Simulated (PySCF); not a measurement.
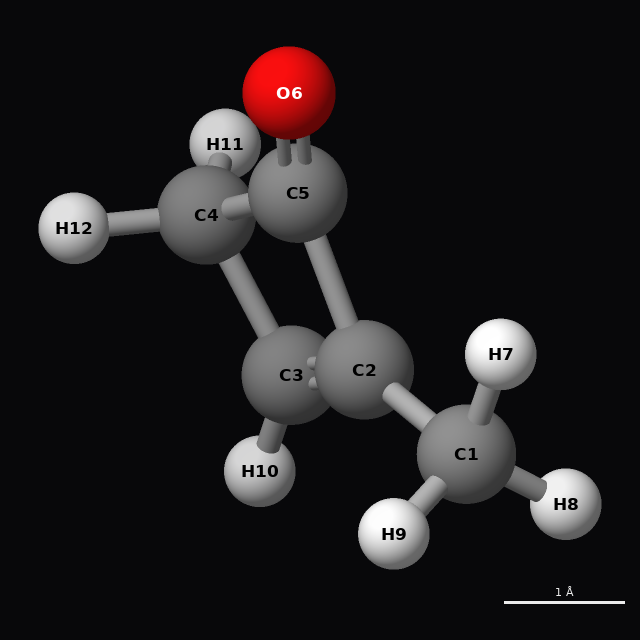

Atoms carry their numbers in the input. Geometry: a frame of a GFN2-xTB molecular-dynamics simulation, not a minimum.

Give the bond lengths.

| bond | length (Å) | order |
| --- | --- | --- |
| C1–C2 | 1.488 | single |
| C1–H7 | 1.112 | single |
| C1–H8 | 1.078 | single |
| C1–H9 | 1.053 | single |
| C2–C3 | 1.308 | double |
| C2–C5 | 1.603 | single |
| C3–C4 | 1.529 | single |
| C3–H10 | 1.066 | single |
| C4–C5 | 1.474 | single |
| C4–H11 | 1.111 | single |
| C4–H12 | 1.121 | single |
| C5–O6 | 1.246 | double |

Run time: the PBE0/pcSseg-1 NMR shielding run behind this (12 atoms in its input) took 27 s (wall time) on one thread (processor not recorded).
